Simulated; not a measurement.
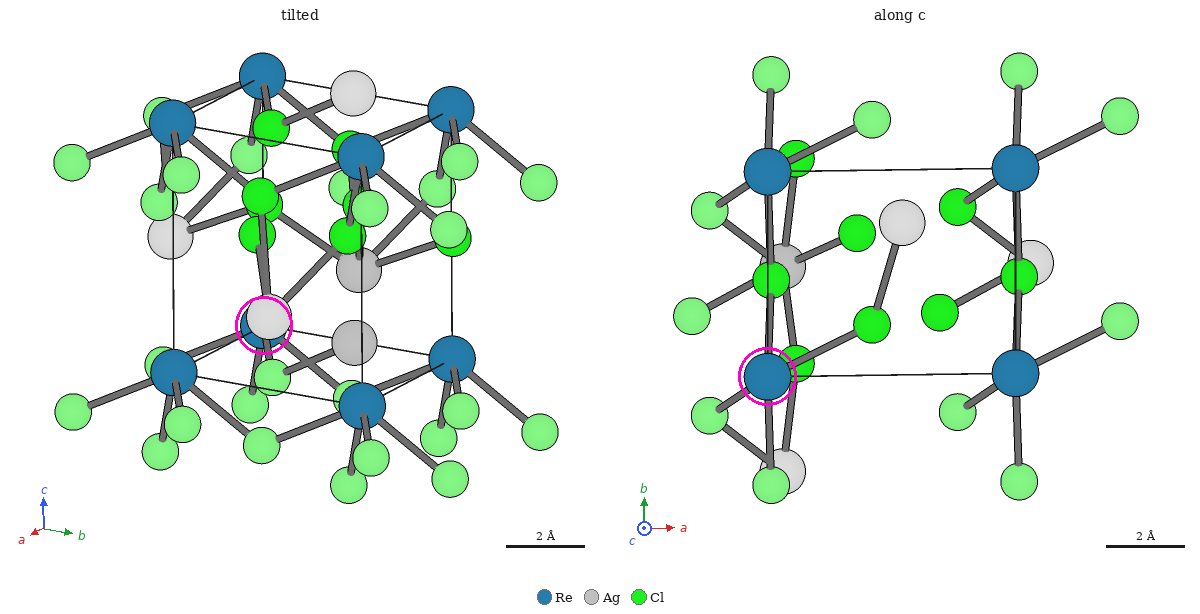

The image is a ball-and-stick drawing of a crystal, viewed slightly off an axis and along the c axis. Atoms at the boundary of the simulation cell (the box) are drawn once for each face, edge or corner they touch. Bonded neighbours in the next cells are drawn too, in fainter colours.

Lattice parameters: a = 6.375 Å, b = 5.293 Å, c = 6.619 Å, α = 95.09°, β = 89.23°, γ = 89.26°.

**Read off the composition.**

ReAg2Cl6. The cell holds 1 Re, 2 Ag, 6 Cl, counting shared atoms by their share.

**How many atoms is each element bonded to?**

Coordination numbers from the bonds drawn: Re 4, Ag 1 to 6 (mean 3.5) and Cl 1 to 3 (mean 1.8).

Shown is a made-up disordered cell, as it stood before any relaxation. The program was used for an electronic-structure calculation on it.

At this level of theory the cell isn't at rest (force components up to 3.0 eV/Å), so its distances can differ from those at equilibrium, the more so the softer the solid.

Cost: the run behind this (9 atoms in its input) took 27 s of wall time on 2 threads of Arm Neoverse N1, with a peak memory of 0.59 GiB. The host was shared with other jobs. The program was a development build.
